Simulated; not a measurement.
# YbN (PbO type): which electronic and magnetic state is lowest

Aim: start YbN (PbO type) from several magnetic orders or shell fillings at one geometry and see which ends lowest. The start comes from a prototype table, not from a measured structure.

Method: DFT PBE, scalar-relativistic, plane waves, PAW.

### 1 The structure to begin with

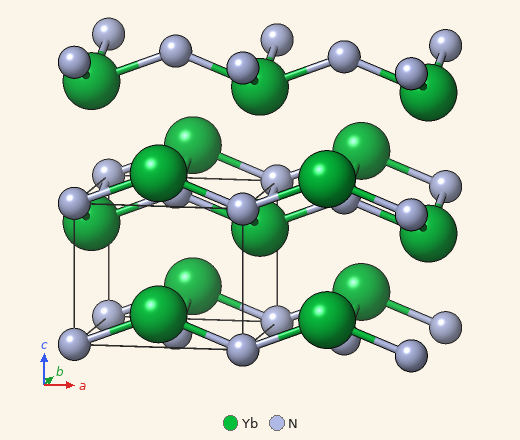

The starting structure, seen slightly off an axis (ytterbium green, nitrogen light blue). 2×1×2 cells are drawn. Atoms on the faces are drawn again on the opposite ones.

Structure file:

```cif
data_structure
_symmetry_space_group_name_H-M 'P 1'
_symmetry_Int_Tables_number 1
_cell_length_a 4.2029
_cell_length_b 4.2029
_cell_length_c 3.4967
_cell_angle_alpha 90.000
_cell_angle_beta 90.000
_cell_angle_gamma 90.000
_cell_volume 61.77
loop_
_atom_site_label
_atom_site_type_symbol
_atom_site_fract_x
_atom_site_fract_y
_atom_site_fract_z
_atom_site_occupancy
Yb1 Yb 0.50000 0.00000 0.23317 1
Yb2 Yb 0.00000 0.50000 0.76683 1
N1 N 0.00000 0.00000 0.00000 1
N2 N 0.50000 0.50000 0.00000 1
```

An earlier run at PBE left this cell at 15.442 Å³/atom and 0.00 GPa (8×8×10 mesh), no gap, no moment left.

### 2 No spin polarisation

Contents of input.yaml:

```yaml
crystal:
  lattice:
    - [4.202911877, 0.0, 0.0]
    - [0.0, 4.202911877, 0.0]
    - [0.0, 0.0, 3.4967330837]
  atoms:
    - { symbol: Yb, position: [0.5, 0.0, 0.2331667586] }
    - { symbol: Yb, position: [0.0, 0.5, 0.7668332414] }
    - { symbol: "N", position: [0.0, 0.0, 0.0] }
    - { symbol: "N", position: [0.5, 0.5, 0.0] }
basis:
  ecutwfc: 420
  ecutrho_ratio: 4
kpoints:
  mp_grid: { grid: [8, 8, 10] }
hamiltonian:
  xc: pbe
scf:
  occupations: { method: gaussian, width: 0.05 }
output:
  forces: true
  stress: true
  eigenvalues: true
```

Launch:

```bash
dft run input.yaml --threads 2 --pin off --max-ram 2662MiB --backend cpu --events-out ev --progress --plain --runs-dir out
```

Output (excerpt; [...] marks lines left out):

```text
Warning: RAYON_NUM_THREADS=2 ignored (pool sized by the plan → 2); use --threads N
[...]
Pseudopotentials: kind: paw
Pseudopotential: Yb, paw, valence charge 24, recommended cutoff 420 eV (normal), Yb.paw
Pseudopotential: N, paw, valence charge 5, recommended cutoff 420 eV (normal), N.paw
Functional definition: PBE
[...]
Crystal: 4 atoms, lattice volume = 61.768 Å³
Basis set: ecut = 420 eV, 1207 PW (Γ), exchange–correlation on 60×60×48 points (8 copies of the dense FFT grid, shifted against one another)
Bands: 35, of which v1, the nominal top of the filled ones, is band 29 counted from 1 (28 counted from 0)
Symmetry: 16 space group operations
Space group: P4/nmm (ITA 129), of the structure as read, at distance tolerance 4.0e-5 Å
k-points: 90 of 640
[...]
SCF iter   1: F=—  HF=-28361.172834 eV  |F-HF|=—  |Δ(HF+E_count)|=         —  Δρ=8.37e-3  dr2=4.67e-2  ethr=1.77e-3  ⟨swp⟩=6.0  Hψ=13422  notcnv=0  defer=1
[...]
SCF iter  10: F=-28361.151808 eV  HF=-28361.151808 eV  |F-HF|=2.92e-8  |Δ(HF+E_count)|=   3.19e-8  Δρ=5.89e-6  dr2=2.41e-8  ethr=1.72e-10  ⟨swp⟩=4.1  Hψ=16019  notcnv=0
[...]
SCF converged after 10 iterations
Free energy (F): -28361.151808 eV
[...]
E sigma→0 (E₀):  -28361.149063 eV
Entropy (-TS):   -0.005489 eV (-1.372 meV/atom)
Fermi energy:    13.922567 eV
[...]
--- Forces (eV/Å), atoms counted from 1 ---
  atom   1  Yb     0.00000000     0.00000000    -0.00391779
  atom   2  Yb     0.00000000     0.00000000     0.00391779
  atom   3  N      0.00000000     0.00000000     0.00000000
  atom   4  N      0.00000000     0.00000000     0.00000000
[...]
--- Stress (GPa, compression-positive) ---
       -0.000114       0.000000       0.000000
        0.000000      -0.000114       0.000000
        0.000000       0.000000      -0.005161
  P = ⅓ Tr σ = -0.0018 GPa (-0.018 kbar)
--- Band table (eV; the first three rows and the last of 90) ---
[...]
```

It took 5.8 s on 2 threads of Arm Neoverse V2, shared host; peak memory 0.42 GiB.

This gives: volume 15.442 Å³/atom, pressure 0.00 GPa, metallic.

### 3 Antiferromagnetic in the cell, signs +-

input.yaml: that of step 2 with these lines changed.

```diff
@@ -6,4 +6,4 @@
   atoms:
-    - { symbol: Yb, position: [0.5, 0.0, 0.2331667586] }
-    - { symbol: Yb, position: [0.0, 0.5, 0.7668332414] }
+    - { symbol: Yb, position: [0.5, 0.0, 0.2331667586], spin: 1.0 }
+    - { symbol: Yb, position: [0.0, 0.5, 0.7668332414], spin: -1.0 }
     - { symbol: "N", position: [0.0, 0.0, 0.0] }
@@ -23 +23,8 @@
   eigenvalues: true
+  populations: true
+  write_density: true
+  write_potential: true
+  elf: true
+  volumetric_format: npy
+magnetization:
+  spin_polarized: true
```

Launch:

```bash
dft run input.yaml --threads 2 --pin off --max-ram 2662MiB --backend cpu --events-out ev --progress --plain --runs-dir out
```

Output:

```text
Warning: where an SCF of this run starts from atoms to list the orders of its open shells, Yb (site 0, from 0) starts with 0.44 μB on its 4f shell and 0.44 μB on its 5d shell, in the place of the 1.00 μB that the deck gives it: its open shells can hold no more by Hund's first rule. To start from spheres of the given moment, type scf.initial_density.shell_occupations: []
Warning: where an SCF of this run starts from atoms to list the orders of its open shells, Yb (site 1, from 0) starts with -0.44 μB on its 4f shell and -0.44 μB on its 5d shell, in the place of the -1.00 μB that the deck gives it: its open shells can hold no more by Hund's first rule. To start from spheres of the given moment, type scf.initial_density.shell_occupations: []
Warning: RAYON_NUM_THREADS=2 ignored (pool sized by the plan → 2); use --threads N
Yb: projections on atomic orbitals take those of the free atom [Kr 4d10] 4f14 5s2 5p6 5d0 6s2, of charge +0.00 (hamiltonian.pseudopotentials.projection_atoms); the dataset's partial waves leave at most 1.5e-4 of an orbital's norm unspanned inside its sphere
Engine: dft, aarch64-unknown-linux-gnu
[... 4 set-up lines as earlier in the session ...]
  parameter kappa = 0.804
  parameter beta = 0.06672455060314922
  exchange = pbe_x(kappa = kappa, mu = beta*pi^2/3)
  correlation = pbe_c(beta = beta)
Crystal: 4 atoms, lattice volume = 61.768 Å³
Basis set: ecut = 420 eV, 1207 PW (Γ), exchange–correlation on 60×60×48 points (8 copies of the dense FFT grid, shifted against one another)
Bands: 36, of which v1, the nominal top of the filled ones, is band 29 counted from 1 (28 counted from 0)
Symmetry: 8 space group operations
Space group: P4mm (ITA 99), of the structure as read, at distance tolerance 4.0e-5 Å
Magnetic group: BNS 129.413 (UNI 1073), of the structure as read, at distance tolerance 4.0e-5 Å
k-points: 90 of 640 (time reversal used)
Non-local potential: Yb, projectors of the file, l = 0: 3, l = 1: 2, l = 2: 2, l = 3: 3
Non-local potential: N, projectors of the file, l = 0: 2, l = 1: 2, l = 2: 1
PAW form: soft (Blöchl's): semilocal exchange-correlation on the pseudo side does not see the compensation charge
PAW one-centre angular grid: Yb, 590 points (default); XC on 64 Gauss nodes
PAW one-centre angular grid: N, 110 points (default); XC on 64 Gauss nodes
Initial density: superposition of atomic densities (chi_scale 0.1, normalization cell)
Starting moments: Σ|m| = 2 μB on 2 of 4 sites
Starting magnetic order: antiferromagnet; an inversion exchanges its spin sublattices: spin-degenerate at every k-point
Initial wavefunctions: pseudopotential atomic-orbital guess
Functional: x = pbe(κ = 0.804, μ = 0.2195149727645171), c = pbe(β = 0.06672455060314922)
SCF iter   1: F=—  HF=-28365.173974 eV  |F-HF|=—  |Δ(HF+E_count)|=         —  Δρ=8.54e-2 (↑8.53e-2 ↓8.54e-2)  dr2=2.51e1  dr2_m=1.86e-2  M=0.000 μB ∫|m|=0.915 μB  β_m=0.30  ethr=3.10e-3  ⟨swp⟩=5.3  Hψ=25738  notcnv=0  defer=3
Mixer restart at iter 1: flushing history
preconditioner: auto → Kerker (q_TF=auto, 2.700 Å⁻¹)  [metal: Δε(μ)=0.005 eV  Ē_g=12.045 eV  σ=0.050 eV  W_gap=0.05  n_scr=18 (ndim 8)  ℏωp=34.7 eV  f_vac=0.000  D(μ)=8.89/eV (n_scr^D=152)]
spin=Collinear: Kerker preconditioning applied to the charge; magnetization (m = ρ↑ − ρ↓) channel mixes plain (no charge-response kernel on spin).
SCF iter   2: F=—  HF=-28362.696011 eV  |F-HF|=—  |Δ(HF+E_count)|=    2.48e0  Δρ=4.09e-2 (↑4.09e-2 ↓4.08e-2)  dr2=6.63e0  dr2_m=1.06e-1  M=-0.000 μB ∫|m|=0.630 μB  β_m=0.39  ethr=3.10e-3  ⟨swp⟩=4.6  Hψ=18605  notcnv=0  defer=316
SCF iter   3: F=—  HF=-28361.476001 eV  |F-HF|=—  |Δ(HF+E_count)|=    1.22e0  Δρ=2.50e-2 (↑2.50e-2 ↓2.50e-2)  dr2=1.66e0  dr2_m=6.43e-2  M=-0.000 μB ∫|m|=0.507 μB  β_m=0.40  ethr=3.10e-3  ⟨swp⟩=3.2  Hψ=13397  notcnv=0  defer=324
SCF iter   4: F=—  HF=-28361.229791 eV  |F-HF|=—  |Δ(HF+E_count)|=   2.46e-1  Δρ=1.57e-2 (↑1.57e-2 ↓1.57e-2)  dr2=3.66e-1  dr2_m=4.20e-2  M=-0.000 μB ∫|m|=0.389 μB  β_m=0.61  ethr=2.86e-3  ⟨swp⟩=3.0  Hψ=12026  notcnv=0  defer=326
SCF iter   5: F=—  HF=-28361.137325 eV  |F-HF|=—  |Δ(HF+E_count)|=   9.25e-2  Δρ=5.53e-3 (↑5.53e-3 ↓5.53e-3)  dr2=4.75e-2  dr2_m=6.60e-3  M=0.000 μB ∫|m|=0.277 μB  β_m=0.81  ethr=6.32e-4  ⟨swp⟩=3.1  Hψ=14641  notcnv=0  defer=326
SCF iter   6: F=—  HF=-28361.146967 eV  |F-HF|=—  |Δ(HF+E_count)|=   9.64e-3  Δρ=4.51e-3 (↑4.49e-3 ↓4.51e-3)  dr2=2.55e-2  dr2_m=5.83e-3  M=0.000 μB ∫|m|=0.180 μB  β_m=0.90  ethr=8.19e-5  ⟨swp⟩=2.5  Hψ=11726  notcnv=0  defer=326
SCF iter   7: F=—  HF=-28361.153096 eV  |F-HF|=—  |Δ(HF+E_count)|=   6.13e-3  Δρ=2.57e-3 (↑2.51e-3 ↓2.57e-3)  dr2=4.16e-3  dr2_m=2.79e-3  M=-0.000 μB ∫|m|=0.117 μB  β_m=0.95  ethr=4.39e-5  ⟨swp⟩=2.0  Hψ=12631  notcnv=0  defer=326
SCF iter   8: F=—  HF=-28361.151691 eV  |F-HF|=—  |Δ(HF+E_count)|=   1.41e-3  Δρ=1.06e-3 (↑1.06e-3 ↓6.64e-4)  dr2=2.50e-4  dr2_m=3.83e-4  M=-0.000 μB ∫|m|=0.052 μB  β_m=0.98  ethr=7.18e-6  ⟨swp⟩=2.6  Hψ=15813  notcnv=0  defer=331
SCF iter   9: F=—  HF=-28361.152560 eV  |F-HF|=—  |Δ(HF+E_count)|=   8.69e-4  Δρ=9.59e-4 (↑5.74e-4 ↓9.59e-4)  dr2=1.16e-3  dr2_m=2.46e-5  M=-0.000 μB ∫|m|=0.020 μB  β_m=0.98  ethr=4.31e-7  ⟨swp⟩=3.0  Hψ=16454  notcnv=0  defer=332
SCF iter  10: F=—  HF=-28361.151893 eV  |F-HF|=—  |Δ(HF+E_count)|=   6.67e-4  Δρ=3.24e-4 (↑3.24e-4 ↓3.24e-4)  dr2=2.92e-4  dr2_m=9.14e-8  M=0.000 μB ∫|m|=0.002 μB  β_m=0.93  ethr=4.31e-7  ⟨swp⟩=3.0  Hψ=14681  notcnv=0  defer=332
SCF iter  11: F=—  HF=-28361.151802 eV  |F-HF|=—  |Δ(HF+E_count)|=   9.09e-5  Δρ=8.66e-5 (↑8.66e-5 ↓8.25e-5)  dr2=2.32e-5  dr2_m=3.58e-7  M=0.000 μB ∫|m|=0.001 μB  β_m=0.97  ethr=4.31e-7  ⟨swp⟩=2.1  Hψ=11834  notcnv=0  defer=330
SCF iter  12: F=—  HF=-28361.151807 eV  |F-HF|=—  |Δ(HF+E_count)|=   4.47e-6  Δρ=5.01e-5 (↑2.91e-5 ↓5.01e-5)  dr2=4.69e-6  dr2_m=1.09e-7  M=0.000 μB ∫|m|=0.001 μB  β_m=0.97  ethr=4.01e-8  ⟨swp⟩=2.0  Hψ=11305  notcnv=0  defer=330
SCF iter  13: F=—  HF=-28361.151808 eV  |F-HF|=—  |Δ(HF+E_count)|=   9.50e-7  Δρ=3.12e-5 (↑2.51e-5 ↓3.12e-5)  dr2=2.54e-6  dr2_m=7.30e-9  M=0.000 μB ∫|m|=0.000 μB  β_m=0.98  ethr=8.08e-9  ⟨swp⟩=2.0  Hψ=11493  notcnv=0  defer=330
SCF iter  14: F=—  HF=-28361.151808 eV  |F-HF|=—  |Δ(HF+E_count)|=   5.71e-7  Δρ=9.14e-6 (↑7.01e-6 ↓9.14e-6)  dr2=3.31e-7  dr2_m=1.18e-9  M=0.000 μB ∫|m|=0.000 μB  β_m=0.90  ethr=4.38e-9  ⟨swp⟩=2.1  Hψ=11751  notcnv=0  defer=330
SCF iter  15: F=—  HF=-28361.151808 eV  |F-HF|=—  |Δ(HF+E_count)|=   1.83e-7  Δρ=6.02e-6 (↑5.75e-6 ↓6.02e-6)  dr2=9.45e-8  dr2_m=2.36e-10  M=0.000 μB ∫|m|=0.000 μB  β_m=0.83  ethr=5.71e-10  ⟨swp⟩=2.7  Hψ=13751  notcnv=0  defer=330
SCF iter  16: F=—  HF=-28361.151808 eV  |F-HF|=—  |Δ(HF+E_count)|=   3.37e-9  Δρ=2.82e-6 (↑2.25e-6 ↓2.82e-6)  dr2=1.28e-8  dr2_m=6.69e-11  M=0.000 μB ∫|m|=0.000 μB  β_m=0.91  ethr=1.63e-10  ⟨swp⟩=2.2  Hψ=11918  notcnv=0  defer=330
SCF iter  17: F=—  HF=-28361.151808 eV  |F-HF|=—  |Δ(HF+E_count)|=   1.41e-8  Δρ=1.53e-6 (↑1.53e-6 ↓1.45e-6)  dr2=5.06e-9  dr2_m=2.92e-12  M=0.000 μB ∫|m|=0.000 μB  β_m=0.88  ethr=2.21e-11  ⟨swp⟩=2.0  Hψ=11779  notcnv=0  defer=330
SCF iter  18: F=—  HF=-28361.151808 eV  |F-HF|=—  |Δ(HF+E_count)|=   3.18e-9  Δρ=8.92e-7 (↑8.92e-7 ↓4.82e-7)  dr2=1.47e-9  dr2_m=3.56e-11  M=0.000 μB ∫|m|=0.000 μB  β_m=0.94  ethr=8.73e-12  ⟨swp⟩=2.0  Hψ=11742  notcnv=0  defer=330
SCF iter  19: F=-28361.151808 eV  HF=-28361.151808 eV  |F-HF|=1.12e-7  |Δ(HF+E_count)|=   2.63e-9  Δρ=5.68e-6 (↑5.54e-6 ↓5.68e-6)  dr2=8.03e-8  dr2_m=2.53e-12  M=0.000 μB ∫|m|=0.000 μB  ethr=2.53e-12  ⟨swp⟩=13.8  Hψ=55706  notcnv=0
SCF 1 converged in 19 iterations: F = -28361.151808 eV  dr2 = 8.03e-8
WARN: the starting moments were not kept: the SCF closed with an absolute magnetisation of 1.3e-5 μB, where they sum to 2 μB in size (2 sites). That is at most 0.1 of that sum. Measured as dr2_m measures the in/out step, that magnetisation stands 1.8e-10 eV from none, at or under the dr2_threshold of 1.0e-7 eV: it is no larger than a step whose dr2_m would equal this threshold. The system may hold no moment; this SCF shows only that its start led to no more than that. To try another start: raise the starting moments (crystal.atoms[].spin, magnetization.per_species, magnetization.initial_magnetization, or on a non-collinear deck that types none of these the spinor_matrix: blocks that start its atoms; where the total moment is fixed, keep their sum and leave initial_magnetization as it is; typed ones take the place of any that the run laid by itself, positive ones on a crystal's lanthanoids without a Hubbard term where scf.initial_density.shell_occupations: [] is typed) or, if the notice of its spin-set hold's release reads "site moments contracting" or "site moments show no strong build", lengthen the hold (scf.mixing.spin_hold: { on: { confirm: 4 } }). Each may lead to a state that holds a moment. A second SCF, from the converged charge density, with the starting moments and any scf.initial_density.shell_occupations laid on it anew, would have followed, and was not run: the deck does not ask for one (magnetization.retry_lost_moments is false, the default). To let it run, set magnetization.retry_lost_moments: true and run the deck again, where that key's refused combinations let it; where memory then withholds it, that run's warning says so.
SCF converged after 19 iterations
Magnetization: 0.0000 μB (29.0000 up, 29.0000 down)
Absolute magnetization: 0.0000 μB (∫|ρ↑−ρ↓|, with the PAW one-centre terms)
Spin contamination: 0.0000 ħ² per cell (⟨S²⟩ above its minimum at these occupations)
Per-site moments (μB) at R_I (Å): [(6.443819665526924e-6, 0.9298071075340821), (-6.162083373996021e-6, 0.9298071075340821), (3.202620093940908e-8, 0.9298071075340821), (3.202620108356969e-8, 0.9298071075340821)]
Free energy (F): -28361.151808 eV
Harris-Foulkes:  -28361.151808 eV  (|F-HF|=1.12e-7)
Internal energy: -28361.146319 eV  (E = F + TS)
E sigma→0 (E₀):  -28361.149063 eV
Entropy (-TS):   -0.005489 eV (-1.372 meV/atom)
Fermi energy:    13.922555 eV
--- Per-component energies (eV) ---
  E_band       = 235.466996
  E_kinetic    = 994.873625
  E_local      = -11415.885345  (includes V_loc(G=0)·N_el)
  E_nonlocal   = 1133.497537
  E_hartree    = 4925.930691
  E_xc         = -460.108864
  E_vxc        = -576.982731  (∫ρ·V_xc dr)
  E_paw        = -14928.797013  (= ΣΔE_a)
  E_vpaw       = 248.104558  (= ΣTr[D̂ρ^β])
  E_aug_tail   = 0.000187  (compensation charges beyond the density's cutoff)
  E_ewald      = -8610.657136
  E_smearing   = -0.005489  (= −TS)
  E_closure    = 0.000000  (closes the sum)
  Σ components = -28361.151808   (vs F -28361.151808, Δ=0.00e0)
--- Forces (eV/Å), atoms counted from 1 ---
  atom   1  Yb    -0.00000000     0.00000000    -0.00403913
  atom   2  Yb     0.00000000     0.00000000     0.00404351
  atom   3  N      0.00000000     0.00000000    -0.00001930
  atom   4  N     -0.00000000     0.00000000    -0.00001930
  max |Σ_I F_I| component: 3.42e-5 eV/Å
--- Stress (GPa, compression-positive) ---
       -0.000570       0.000000      -0.000000
        0.000000      -0.000570       0.000000
       -0.000000       0.000000      -0.005108
  P = ⅓ Tr σ = -0.0021 GPa (-0.021 kbar)
--- Band table (eV; the first three rows and the last of 180) ---
  k-point 0 ↑: bands = ["-37.0088", "-36.9444", "-9.4758", "-9.4758", "-9.2856", "-8.9902", "-8.9902", "-8.9580", "0.3945", "1.1291", "11.0960", "11.7778", "11.7778", "12.5444", "12.5444", "12.7753", "13.2301", "13.2301", "13.3372", "13.3878", "13.4049", "13.4305", "13.4424", "13.4424", "13.5577", "13.5577", "13.5634", "13.6246", "14.4137", "14.4137", "14.9543", "16.6943", "17.6540", "19.3139", "19.3139", "20.2716"]
  k-point 1 ↑: bands = ["-37.0062", "-36.9447", "-9.4621", "-9.4621", "-9.3106", "-8.9990", "-8.9976", "-8.9976", "0.4516", "1.1525", "10.9537", "11.7256", "11.7256", "12.5218", "12.5218", "12.5464", "13.2315", "13.2315", "13.3719", "13.4051", "13.4062", "13.4393", "13.4529", "13.4529", "13.5526", "13.5602", "13.5602", "13.6131", "14.3771", "14.3771", "15.2491", "16.8020", "17.8198", "19.2346", "19.2346", "20.5688"]
  k-point 2 ↑: bands = ["-36.9991", "-36.9458", "-9.4233", "-9.4233", "-9.3741", "-9.1056", "-9.0197", "-9.0197", "0.6018", "1.2150", "10.5913", "11.5938", "11.5938", "12.0543", "12.4589", "12.4589", "13.2351", "13.2351", "13.3973", "13.4063", "13.4423", "13.4598", "13.4791", "13.4791", "13.5254", "13.5664", "13.5664", "13.5867", "14.2836", "14.2836", "16.1044", "17.1158", "18.3873", "19.0596", "19.0596", "21.3028"]
  k-point 89 ↓: bands = ["-36.9620", "-36.9619", "-9.5363", "-9.5363", "-9.4149", "-9.4148", "-9.1487", "-9.1487", "2.1166", "2.1166", "10.5722", "10.5722", "11.3332", "11.3332", "12.1703", "12.1704", "13.2576", "13.2576", "13.3106", "13.3106", "13.4780", "13.4781", "13.5724", "13.5724", "13.5742", "13.5742", "13.6555", "13.6555", "13.8452", "13.8453", "17.2076", "17.2076", "18.5051", "18.5051", "20.4409", "20.4409"]
--- Löwdin populations: 4 sites ---
  site symbol       q [e]    m [muB]
     0     Yb     23.6087     0.0000
     1     Yb     23.6086    -0.0000
     2      N      5.3581     0.0000
     3      N      5.3581     0.0000
  spilling = 0.001147 (of n_electrons = 58.000000)
```

Wall time 1.8 min (2 threads of Arm Neoverse V2, shared host); peak memory 0.75 GiB.

This gives: volume 15.442 Å³/atom, pressure 0.00 GPa, a metal on this mesh, no moment left.

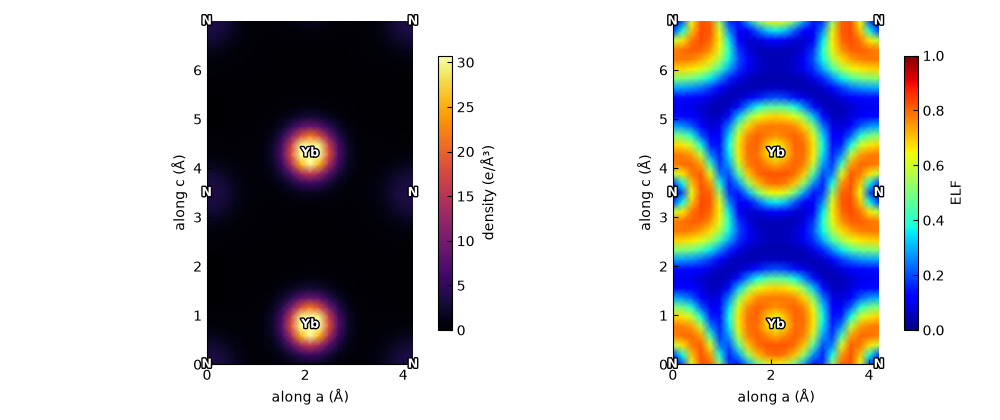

Density (left) and ELF (right) in a lattice plane of the grid's cell (edges 4.20 and 3.50 Å, at 0.000 of the third edge), which holds Yb and N. Only atoms in the plane are labelled; the density scale stops at 30.75 e/Å³. Both are smooth fields of the valence electrons: close to the nuclei they are not physical.

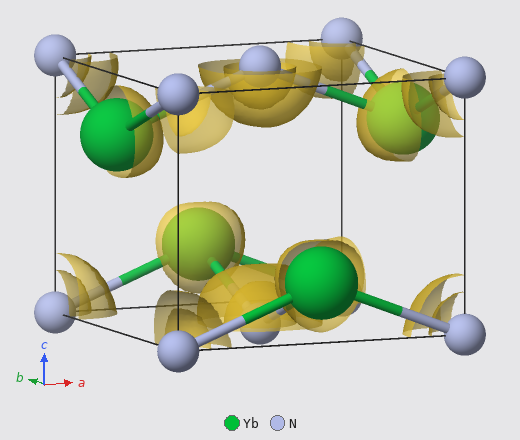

Surface of ELF = 0.77, drawn in one cell.

Maxima of ELF outside the ion cores: 0.83 in the shell around N, 0.7 Å from N.

(Part 1 of 2 ends here.)
